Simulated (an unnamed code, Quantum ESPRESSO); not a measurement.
# Work function of Ba(110), 5 layers, one monolayer of Br on hollow sites, part 3 of 6

Wanted: work functions and the surface dipole of Ba(110), 5 layers, one monolayer of Br on hollow sites at several levels, with their cost.

Quantum ESPRESSO 7.5; plane-wave DFT, PBE, GBRV ultrasoft pseudopotentials; geometry and cross-check by the unnamed code with PAW datasets.

So far. Step 4 (Electrostatic potential): The vacuum is flat to 2.9 meV/Å, so its level is well defined. Inside the slab the curve depends on the local part of the pseudopotentials; only the vacuum level has a meaning of its own. Step 5 (Macroscopic average): Where the running mean is not flat inside, average.x's window, rounded to the grid, doesn't match the spacings there.

## Step 6: Valence density

The density shows how far the electrons spill into the vacuum.

rho.in

```
&inputpp
  prefix = 'scf'
  outdir = './out'
  filplot = 'rho.dat'
  plot_num = 0
/
```

The run is started by

```sh
$ OMP_NUM_THREADS=1 mpirun -n 4 pp.x -in rho.in > rho.out
```

Log:

```text
[banner, memory and clock lines left out]
Program POST-PROC v.7.5 starts

          URL

     ./out/scf.save/

     IMPORTANT: XC functional enforced from input :
     Exchange-correlation= PBE
                           (   1   4   3   4   0   0   0)
     Any further DFT definition will be discarded
     Please, verify this is what you really want

     negative rho (up, down):  4.410E-01 0.000E+00

     Adding external electric field

     Computed dipole along edir(3) :
        Dipole               -0.2742 Ry au,         -0.6969 Debye
        Dipole field         -0.0009 Ry au,

        Potential amp.        0.1040 Ry
        Total length         60.2270 bohr

     Calling punch_plot, plot_num =   0
     Writing data to file  rho.dat
     Message from routine chdens:
     namelist plot not found or invalid, exiting
```

Numbers from this step:

| Quantity | Value |
| --- | --- |
| electrons by integration | 57.00 e |

The valence density, planar mean oscillates, so the rows of the table below give means over windows of 2 Å about each position, cut where the curve ends. Its maxima inside the range that stand out by 2 % of the span (Å: e/Å³): 8.0: 0.288, 8.6: 0.288, 11.5: 0.285, 12.2: 0.285, 15.1: 0.285, 15.7: 0.284, 18.7: 0.283, 19.3: 0.282, 22.5: 0.282, 23.2: 0.300, 24.1: 0.248, 24.6: 0.263. Its minima: 8.3: 0.273, 10.0: 0.0413, 11.9: 0.270, 13.6: 0.0406, 15.4: 0.271, 17.2: 0.0410, 19.0: 0.268, 20.9: 0.0369, 22.7: 0.270, 23.7: 0.236, 24.3: 0.242.

Mean over planes. Valence density, planar mean against z; means over each step:

```csv
z (Å),"valence density, planar mean (e/Å³)"
2,1.2e-5
4,4.3e-4
6,0.0111
8,0.222
10,0.0798
12,0.232
14,0.101
16,0.192
18,0.148
20,0.139
22,0.167
24,0.254
26,0.0532
28,1.5e-4
30,5.4e-7
```

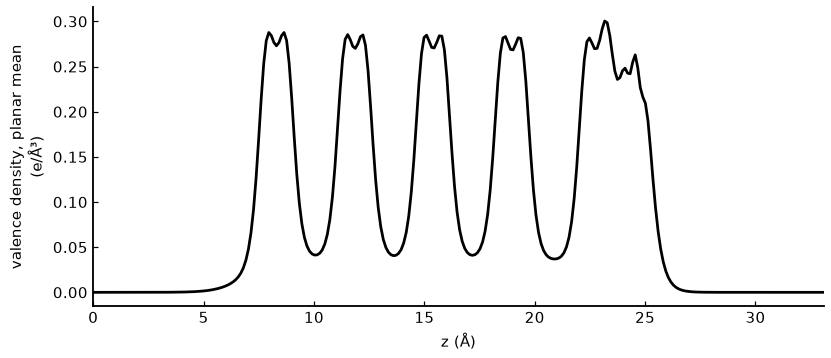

Valence density, planar mean against z.

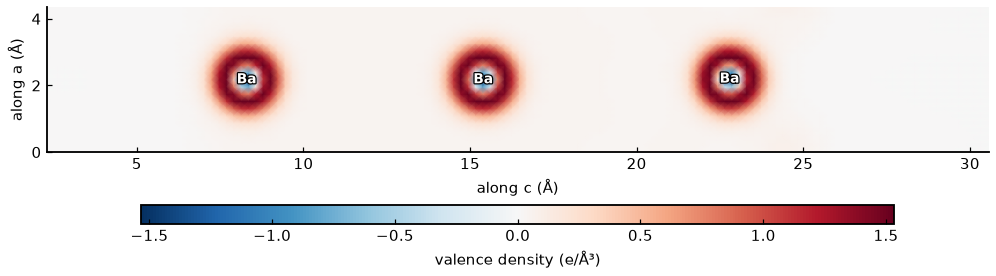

Valence density in the ca plane at fractional y = 0.000, with atoms of Ba within 0.2 Å of it. It is the smooth field of the valence electrons, not physical close to the nuclei. The map starts off the cell's origin, so that atoms lie inside it. The far vacuum is left out of the map.

The density integrates to 57.000 electrons, as the 57 of the input ask.

## Step 7: Projections on atomic orbitals

projwfc.x splits the states by atom and orbital; the spilling says how much the atomic basis misses.

pdos.in

```
&projwfc
  prefix = 'scf'
  outdir = './out'
  filpdos = 'pdos'
  Emin = -5.832
  Emax = 6.168
  DeltaE = 0.1
  ngauss = 0
  degauss = 0.01
/
```

The run is started by

```sh
$ OMP_NUM_THREADS=1 mpirun -n 4 projwfc.x -in pdos.in > pdos.out
```

Log:

```text
[banner, memory and clock lines left out]
Program PROJWFC v.7.5 starts

          URL

     ./out/scf.save/

     IMPORTANT: XC functional enforced from input :
     Exchange-correlation= PBE
                           (   1   4   3   4   0   0   0)
     Any further DFT definition will be discarded
     Please, verify this is what you really want

     negative rho (up, down):  4.410E-01 0.000E+00

     Adding external electric field

     Computed dipole along edir(3) :
        Dipole               -0.2742 Ry au,         -0.6969 Debye
        Dipole field         -0.0009 Ry au,

        Potential amp.        0.1040 Ry
        Total length         60.2270 bohr

     Gaussian broadening (read from input): ngauss,degauss=   0    0.010000

     Calling projwave ....
     one sub-group per band group will be used

     linear algebra parallelized on   4 procs

  Problem Sizes
  natomwfc =           69
  nx       =           35
  nbnd     =           35
  nkstot   =           34
  npwx     =         4322
  nkb      =          143

     Atomic states used for projection
     (read from pseudopotential files):

     state #   1: atom   1 (Ba ), wfc  1 (l=0 m= 1)
     state #   2: atom   1 (Ba ), wfc  2 (l=1 m= 1)
     state #   3: atom   1 (Ba ), wfc  2 (l=1 m= 2)
     state #   4: atom   1 (Ba ), wfc  2 (l=1 m= 3)
     state #   5: atom   1 (Ba ), wfc  3 (l=2 m= 1)
     state #   6: atom   1 (Ba ), wfc  3 (l=2 m= 2)
     state #   7: atom   1 (Ba ), wfc  3 (l=2 m= 3)
     state #   8: atom   1 (Ba ), wfc  3 (l=2 m= 4)
     state #   9: atom   1 (Ba ), wfc  3 (l=2 m= 5)
     state #  10: atom   1 (Ba ), wfc  4 (l=0 m= 1)
     state #  11: atom   1 (Ba ), wfc  5 (l=1 m= 1)
     state #  12: atom   1 (Ba ), wfc  5 (l=1 m= 2)
     state #  13: atom   1 (Ba ), wfc  5 (l=1 m= 3)
     state #  14: atom   2 (Ba ), wfc  1 (l=0 m= 1)
     state #  15: atom   2 (Ba ), wfc  2 (l=1 m= 1)
     state #  16: atom   2 (Ba ), wfc  2 (l=1 m= 2)
     state #  17: atom   2 (Ba ), wfc  2 (l=1 m= 3)
     state #  18: atom   2 (Ba ), wfc  3 (l=2 m= 1)
     state #  19: atom   2 (Ba ), wfc  3 (l=2 m= 2)
     state #  20: atom   2 (Ba ), wfc  3 (l=2 m= 3)
     state #  21: atom   2 (Ba ), wfc  3 (l=2 m= 4)
     state #  22: atom   2 (Ba ), wfc  3 (l=2 m= 5)
     state #  23: atom   2 (Ba ), wfc  4 (l=0 m= 1)
     state #  24: atom   2 (Ba ), wfc  5 (l=1 m= 1)
     state #  25: atom   2 (Ba ), wfc  5 (l=1 m= 2)
     state #  26: atom   2 (Ba ), wfc  5 (l=1 m= 3)
     state #  27: atom   3 (Ba ), wfc  1 (l=0 m= 1)
     state #  28: atom   3 (Ba ), wfc  2 (l=1 m= 1)
     state #  29: atom   3 (Ba ), wfc  2 (l=1 m= 2)
     state #  30: atom   3 (Ba ), wfc  2 (l=1 m= 3)
     state #  31: atom   3 (Ba ), wfc  3 (l=2 m= 1)
     state #  32: atom   3 (Ba ), wfc  3 (l=2 m= 2)
     state #  33: atom   3 (Ba ), wfc  3 (l=2 m= 3)
     state #  34: atom   3 (Ba ), wfc  3 (l=2 m= 4)
     state #  35: atom   3 (Ba ), wfc  3 (l=2 m= 5)
     state #  36: atom   3 (Ba ), wfc  4 (l=0 m= 1)
     state #  37: atom   3 (Ba ), wfc  5 (l=1 m= 1)
     state #  38: atom   3 (Ba ), wfc  5 (l=1 m= 2)
     state #  39: atom   3 (Ba ), wfc  5 (l=1 m= 3)
     state #  40: atom   4 (Ba ), wfc  1 (l=0 m= 1)
     state #  41: atom   4 (Ba ), wfc  2 (l=1 m= 1)
     state #  42: atom   4 (Ba ), wfc  2 (l=1 m= 2)
     state #  43: atom   4 (Ba ), wfc  2 (l=1 m= 3)
     state #  44: atom   4 (Ba ), wfc  3 (l=2 m= 1)
     state #  45: atom   4 (Ba ), wfc  3 (l=2 m= 2)
     state #  46: atom   4 (Ba ), wfc  3 (l=2 m= 3)
     state #  47: atom   4 (Ba ), wfc  3 (l=2 m= 4)
     state #  48: atom   4 (Ba ), wfc  3 (l=2 m= 5)
     state #  49: atom   4 (Ba ), wfc  4 (l=0 m= 1)
     state #  50: atom   4 (Ba ), wfc  5 (l=1 m= 1)
     state #  51: atom   4 (Ba ), wfc  5 (l=1 m= 2)
     state #  52: atom   4 (Ba ), wfc  5 (l=1 m= 3)
     state #  53: atom   5 (Ba ), wfc  1 (l=0 m= 1)
     state #  54: atom   5 (Ba ), wfc  2 (l=1 m= 1)
     state #  55: atom   5 (Ba ), wfc  2 (l=1 m= 2)
     state #  56: atom   5 (Ba ), wfc  2 (l=1 m= 3)
     state #  57: atom   5 (Ba ), wfc  3 (l=2 m= 1)
     state #  58: atom   5 (Ba ), wfc  3 (l=2 m= 2)
     state #  59: atom   5 (Ba ), wfc  3 (l=2 m= 3)
     state #  60: atom   5 (Ba ), wfc  3 (l=2 m= 4)
     state #  61: atom   5 (Ba ), wfc  3 (l=2 m= 5)
     state #  62: atom   5 (Ba ), wfc  4 (l=0 m= 1)
     state #  63: atom   5 (Ba ), wfc  5 (l=1 m= 1)
     state #  64: atom   5 (Ba ), wfc  5 (l=1 m= 2)
     state #  65: atom   5 (Ba ), wfc  5 (l=1 m= 3)
     state #  66: atom   6 (Br ), wfc  1 (l=0 m= 1)
     state #  67: atom   6 (Br ), wfc  2 (l=1 m= 1)
     state #  68: atom   6 (Br ), wfc  2 (l=1 m= 2)
     state #  69: atom   6 (Br ), wfc  2 (l=1 m= 3)

[... projections of each state ...]
Lowdin Charges:

     Atom #   1: total charge =   9.9728, s =  2.4975,
     Atom #   1: total charge =   9.9728, p =  6.5341, pz=  2.1261, px=  2.2078, py=  2.2003,
     Atom #   1: total charge =   9.9728, d =  0.9412, dz2=  0.1207, dxz=  0.1796, dyz=  0.1195, dx2-y2=  0.3009, dxy=  0.2205,
     Atom #   2: total charge =  10.0189, s =  2.3748,
     Atom #   2: total charge =  10.0189, p =  6.5535, pz=  2.1825, px=  2.1832, py=  2.1878,
     Atom #   2: total charge =  10.0189, d =  1.0906, dz2=  0.1924, dxz=  0.2937, dyz=  0.1732, dx2-y2=  0.2587, dxy=  0.1725,
     Atom #   3: total charge =   9.9985, s =  2.3757,
     Atom #   3: total charge =   9.9985, p =  6.5548, pz=  2.1878, px=  2.1844, py=  2.1826,
     Atom #   3: total charge =   9.9985, d =  1.0681, dz2=  0.1973, dxz=  0.2813, dyz=  0.1628, dx2-y2=  0.2589, dxy=  0.1677,
     Atom #   4: total charge =  10.0417, s =  2.3863,
     Atom #   4: total charge =  10.0417, p =  6.5997, pz=  2.2353, px=  2.1846, py=  2.1797,
     Atom #   4: total charge =  10.0417, d =  1.0558, dz2=  0.1788, dxz=  0.3048, dyz=  0.1861, dx2-y2=  0.2363, dxy=  0.1498,
     Atom #   5: total charge =   9.9291, s =  2.2906,
     Atom #   5: total charge =   9.9291, p =  6.6434, pz=  2.2193, px=  2.2116, py=  2.2126,
     Atom #   5: total charge =   9.9291, d =  0.9951, dz2=  0.1277, dxz=  0.2371, dyz=  0.2665, dx2-y2=  0.1945, dxy=  0.1694,
     Atom #   6: total charge =   6.9915, s =  1.7191,
     Atom #   6: total charge =   6.9915, p =  5.2724, pz=  1.7868, px=  1.7474, py=  1.7383,
     Atom #   6: total charge =   6.9915, d =  0.0000, dz2=  0.0000, dxz=  0.0000, dyz=  0.0000, dx2-y2=  0.0000, dxy=  0.0000,
     Spilling Parameter:   0.0008
```

Numbers from this step:

| Property | Result |
| --- | --- |
| spilling of the projection | 8.00e-4 |

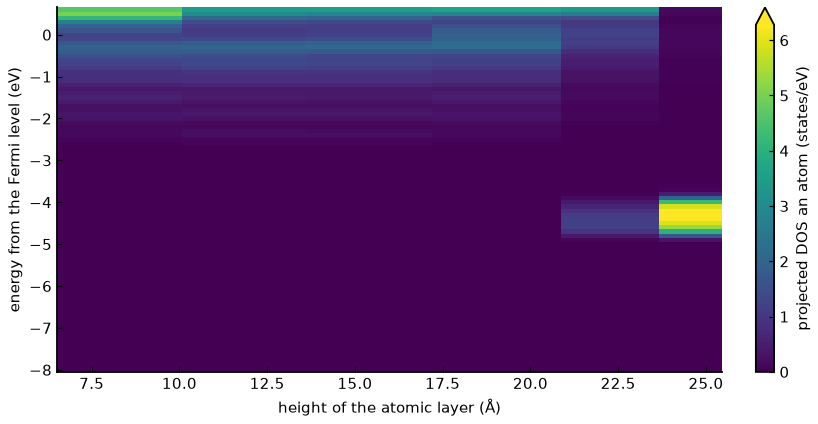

Projected DOS an atom over height of the atomic layer and energy from the Fermi level. Columns are the atomic layers from the bottom up.

The atomic orbitals miss 0.1 % of the occupied states; for empty states the projections can miss much more.

## Step 8: Ground state: open boundaries by the effective screening medium

The effective screening medium with bc1 puts vacuum on both sides and removes the images along the normal. The slab must sit about z = 0, symmetry is kept, and the .esm1 file holds the planar potential.

esm.in

```
&control
  prefix = 'esm'
  outdir = './out'
  pseudo_dir = './pseudo'
  calculation = 'scf'
  tprnfor = .true.
/
&system
  ibrav = 0
  nat = 6
  ntyp = 2
  ecutwfc = 40
  ecutrho = 200
  occupations = 'smearing'
  smearing = 'mv'
  degauss = 0.02
  assume_isolated = 'esm'
  esm_bc = 'bc1'
/
&electrons
  conv_thr = 1e-07
  mixing_beta = 0.4
  electron_maxstep = 120
  mixing_mode = 'local-TF'
/
ATOMIC_SPECIES
  Ba  137.3270  ba_pbe_v1.uspp.F.UPF
  Br  79.9040  br_pbe_v1.4.uspp.F.UPF
CELL_PARAMETERS angstrom
  3.54967604160000 -2.51000000000000 0.00000000000000
  3.54967604160000 2.51000000000000 0.00000000000000
  0.00000000000000 0.00000000000000 33.19870416620000
ATOMIC_POSITIONS crystal
  Ba  0.000000000000 0.000000000000 -0.244885900851
  Ba  0.500000000000 0.500000000000 -0.137963774551
  Ba  0.000000000000 0.000000000000 -0.031041648151
  Ba  0.498790601591 0.498790601591 0.076448600954
  Ba  0.004422098967 0.004422098967 0.191612275123
  Br  0.391965907607 0.391965907607 0.244885900851
K_POINTS automatic
  8 8 1 0 0 0
```

The run is started by

```sh
$ OMP_NUM_THREADS=1 mpirun -n 4 pw.x -nk 4 -in esm.in > esm.out
```

Log:

```text
[banner, memory and clock lines left out]
Program PWSCF v.7.5 starts
[citation notice left out]

[...]
Message from routine setup:
[...]
bravais-lattice index     =            0
     lattice parameter (alat)  =       8.2155  a.u.
     unit-cell volume          =    3992.1805 (a.u.)^3
     number of atoms/cell      =            6
     number of atomic types    =            2
     number of electrons       =        57.00
     number of Kohn-Sham states=           35
     kinetic-energy cutoff     =      40.0000  Ry
     charge density cutoff     =     200.0000  Ry
     scf convergence threshold =      1.0E-07
     mixing beta               =       0.4000
     number of iterations used =            8  local-TF  mixing
     Exchange-correlation=  SLA  PW   PBX  PBC
                           (   1   4   3   4   0   0   0)

     Effective Screening Medium Method
     Boundary Conditions: Vacuum-Slab-Vacuum
     total charge in unit cell        =   0.0000
     grid points for fit at edges     =        4

[...]
PseudoPot. # 1 for Ba read from file:
     ./pseudo/ba_pbe_v1.uspp.F.UPF
     Pseudo is Ultrasoft + core correction, Zval = 10.0
     Generated by new atomic code, or converted to UPF format
     Using radial grid of  907 points,  7 beta functions with:
                l(1) =   0
                l(2) =   0
                l(3) =   1
                l(4) =   1
                l(5) =   2
                l(6) =   2
                l(7) =   3
     Q(r) pseudized with  6 coefficients,  rinner =    1.700   1.700   1.700
                                                       1.700   1.700   1.700
                                                       1.700

     PseudoPot. # 2 for Br read from file:
     ./pseudo/br_pbe_v1.4.uspp.F.UPF
     Pseudo is Ultrasoft + core correction, Zval =  7.0
     Generated by new atomic code, or converted to UPF format
     Using radial grid of  879 points,  6 beta functions with:
                l(1) =   0
                l(2) =   0
                l(3) =   1
                l(4) =   1
                l(5) =   2
                l(6) =   2
     Q(r) pseudized with  8 coefficients,  rinner =    1.100   1.100   1.100
                                                       1.100   1.100

     atomic species   valence    mass     pseudopotential
     Ba               10.00   137.32700     Ba( 1.00)
     Br                7.00    79.90400     Br( 1.00)

      2 Sym. Ops. (no inversion) found

[...]
number of k points=    21  Marzari-Vanderbilt smearing, width (Ry)=  0.0200
[...]
Dense  grid:   190873 G-vectors     FFT dimensions: (  40,  40, 288)

     Smooth grid:   136493 G-vectors     FFT dimensions: (  36,  36, 256)

     Initial potential from superposition of free atoms

     starting charge      56.9250, renormalised to      57.0000

     negative rho (up, down):  4.730E-01 0.000E+00
     Starting wfcs are   69 randomized atomic wfcs

     Self-consistent Calculation

     iteration #  1     ecut=    40.00 Ry     beta= 0.40
     Davidson diagonalization with overlap
     ethr =  1.00E-02,  avg # of iterations =  1.0

     negative rho (up, down):  4.614E-01 0.000E+00

     total energy              =    -398.37225545 Ry
     estimated scf accuracy    <       1.27247077 Ry

     iteration #  2     ecut=    40.00 Ry     beta= 0.40
[...]
negative rho (up, down):  4.387E-01 0.000E+00

[...]
total energy              =    -398.35253200 Ry
     estimated scf accuracy    <       0.63257490 Ry

     iteration #  3     ecut=    40.00 Ry     beta= 0.40
[...]
negative rho (up, down):  4.371E-01 0.000E+00

[...]
total energy              =    -398.36749953 Ry
     estimated scf accuracy    <       0.06143102 Ry

     iteration #  4     ecut=    40.00 Ry     beta= 0.40
[...]
c_bands:  1 eigenvalues not converged
[...]
negative rho (up, down):  4.369E-01 0.000E+00

[...]
total energy              =    -398.43352522 Ry
     estimated scf accuracy    <       0.10301968 Ry

     iteration #  5     ecut=    40.00 Ry     beta= 0.40
[...]
negative rho (up, down):  4.369E-01 0.000E+00

[...]
total energy              =    -398.43610940 Ry
     estimated scf accuracy    <       0.11617235 Ry

     iteration #  6     ecut=    40.00 Ry     beta= 0.40
[...]
negative rho (up, down):  4.368E-01 0.000E+00

[...]
total energy              =    -398.43588299 Ry
     estimated scf accuracy    <       0.10811973 Ry

[...]
iteration # 56     ecut=    40.00 Ry     beta= 0.40
[...]
c_bands:  3 eigenvalues not converged
     c_bands:  1 eigenvalues not converged
[...]
negative rho (up, down):  4.415E-01 0.000E+00

[...]
total energy              =    -398.42263657 Ry
     estimated scf accuracy    <       0.00000781 Ry

     iteration # 57     ecut=    40.00 Ry     beta= 0.40
[...]
c_bands:  2 eigenvalues not converged
[...]
negative rho (up, down):  4.415E-01 0.000E+00

[...]
total energy              =    -398.42263515 Ry
     estimated scf accuracy    <       0.00000182 Ry

     iteration # 58     ecut=    40.00 Ry     beta= 0.40
[...]
c_bands:  1 eigenvalues not converged
[...]
negative rho (up, down):  4.415E-01 0.000E+00

[...]
total energy              =    -398.42264060 Ry
     estimated scf accuracy    <       0.00000036 Ry

     iteration # 59     ecut=    40.00 Ry     beta= 0.40
[...]
negative rho (up, down):  4.415E-01 0.000E+00

[...]
End of self-consistent calculation

          k = 0.0000 0.0000 0.0000 ( 17127 PWs)   bands (ev):

   -32.4230 -32.3868 -32.0660 -32.0299 -31.9914 -19.4704 -17.6944 -17.4896
   -17.4273 -17.4122 -17.3863 -17.3593 -17.3000 -17.1784 -17.1380 -17.0762
   -17.0477 -17.0459 -17.0104 -17.0033 -16.9658  -7.7537  -7.3892  -7.0427
    -5.7545  -5.3481  -4.7762  -4.2356  -3.5755  -2.7351  -2.4328  -2.3317
    -2.1518  -2.1024  -2.0337

          k = 0.0765 0.1083 0.0000 ( 17092 PWs)   bands (ev):

   -32.4199 -32.3831 -32.0625 -32.0267 -31.9888 -19.4748 -17.6865 -17.5400
   -17.4494 -17.4423 -17.3776 -17.3597 -17.2857 -17.1971 -17.1535 -17.1057
   -17.0680 -17.0513 -17.0360 -17.0191 -16.9844  -7.6810  -7.4546  -7.0972
    -5.5444  -5.1508  -4.5887  -4.0360  -3.4265  -2.7001  -2.4466  -2.3782
    -2.2522  -2.1885  -2.1086

[...]
the Fermi energy is    -3.1546 ev

!    total energy              =    -398.42264549 Ry
     estimated scf accuracy    <       0.00000008 Ry
     smearing contrib. (-TS)   =       0.00093975 Ry
     internal energy E=F+TS    =    -398.42358524 Ry

     The total energy is F=E-TS. E is the sum of the following terms:
     one-electron contribution =    7854.30085259 Ry
     hartree contribution      =   -3932.26916460 Ry
     xc contribution           =    -164.21565777 Ry
     ewald contribution        =   -4156.23961546 Ry

     convergence has been achieved in  59 iterations

     negative rho (up, down):  4.415E-01 0.000E+00

     Forces acting on atoms (cartesian axes, Ry/au):

     atom    1 type  1   force =     0.00000127    0.00000000    0.00196311
     atom    2 type  1   force =     0.00000996    0.00000000   -0.00227111
     atom    3 type  1   force =    -0.00005027   -0.00000000    0.00024162
     atom    4 type  1   force =     0.00003708   -0.00000000   -0.00011489
     atom    5 type  1   force =     0.00003492   -0.00000000   -0.00118329
     atom    6 type  2   force =    -0.00003295    0.00000000    0.00119836

     Total force =     0.003453     Total SCF correction =     0.000486
     SCF correction compared to forces is large: reduce conv_thr to get better values

[...]
```

Numbers from this step:

* Fermi energy: -3.155 eV
* vacuum line at the lower end of the cell, over the Fermi level: 2.413 eV
* vacuum line at the upper end of the cell, over the Fermi level: 3.896 eV

The potential energy, planar mean oscillates, so the rows of the table below give means over windows of 3.58 Å about each position, cut where the curve ends. Its maxima inside the range that stand out by 2 % of the span (Å: eV): -6.3: 1.48, -2.8: 1.42, 0.8: 1.53, 4.4: 1.98, 8.2: 4.69. Its minima: -8.2: -6.18, -4.6: -6.00, -1.0: -6.05, 2.5: -6.18, 6.3: -6.63, 8.7: -0.476.

Electrostatic potential energy of an electron; zero at the Fermi level. Table of potential energy, planar mean by z; means over each step:

```csv
z (Å),"potential energy, planar mean (eV)"
-14.81,2.41
-11.23,1.99
-7.65,-2.29
-4.07,-2.11
-0.49,-2.10
3.09,-1.99
6.67,-2.54
10.25,3.18
13.83,3.90
```

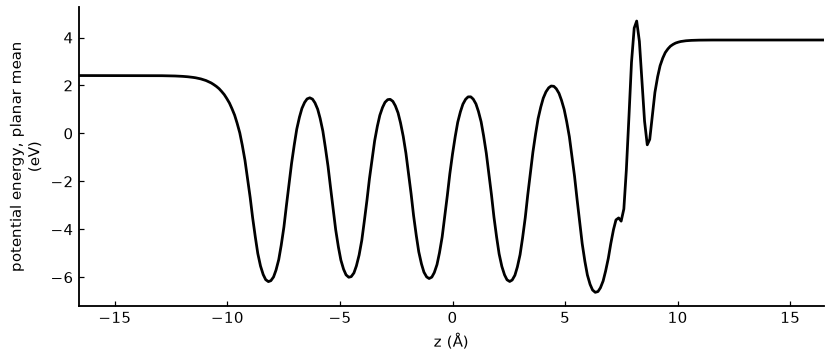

Potential energy, planar mean against z.

The vacuum levels are read from the outermost 0.7 Å of the cell on either side.

The run needed 59 iterations to bring the estimated error under 1e-07 Ry; the largest force on any atom, held or free, is 0.06 eV/Å.

The upper level is 3.896 eV against 3.895 eV from the periodic run.

(Part 3 of 6 ends here.)

[Logs are printed without paths, hosts, clocks, repeated set-up lines and the standing remarks that a program may print on its own settings, such as how far it seeks lower states.]

[Hosts, paths, dates, database ids (printed as entryN), source tags and the programs' standing remarks are cut or masked in the printed files.]

[Maps of the electrostatic potential energy from the unnamed code leave out the sawtooth potential of an applied field or a dipole correction, so their vacuum need not be flat; planar profiles and work functions include it.]
